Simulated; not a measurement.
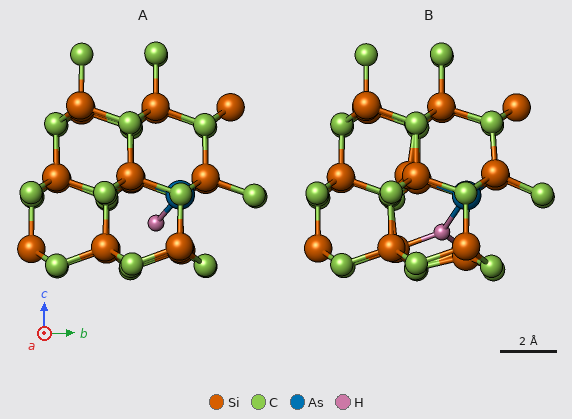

Two geometries of a defect cell of composition Si48C47AsH, drawn at one scale. One is the start of a relaxation, the other its converged end. Style: ball-and-stick. Shown: the atoms within 5.0 Å of the atom that moves most (axes of the cell of the calculation (origin shifted)), from a free direction.

Theory: DFT, PBEsol, PAW, plane waves. (plane-wave cutoff 420 eV; k-point mesh 1 × 1 × 1; mesh shifted by (0.25, 0.25, 0.25); no spin polarisation; atoms relaxed in a fixed cell; force threshold 0.03 eV/Å; at most 80 steps)

**Which geometry has the lower energy?**

Structure B is the relaxed one. The energy falls by 8.770 eV per cell of the calculation in 6 geometry steps. The largest force component goes from 15 to 0.011 eV/Å. A Si atom moves most: 0.34 Å roughly along [0 −3 1]. By element the largest moves are Si 0.34 Å, H 0.32 Å, C 0.13 Å, As 0.03 Å. The cell doesn't change. Among the contacts that change: Si–Si 3.047 → 3.587 Å, Si–Si 3.079 → 3.606 Å, Si–Si 3.058 → 3.575 Å, Si–Si 3.097 → 3.592 Å. Bond angles that change, for instance: C–Si–C 109.0° → 119.0°, C–Si–As 109.5° → 100.3°, C–Si–As 109.8° → 100.9°.

Timing: the PBEsol relaxation behind this (97 atoms in its input) needed 76 s of wall time on 7 threads of Arm Neoverse V2. The host was shared with other jobs. The program was a development build.
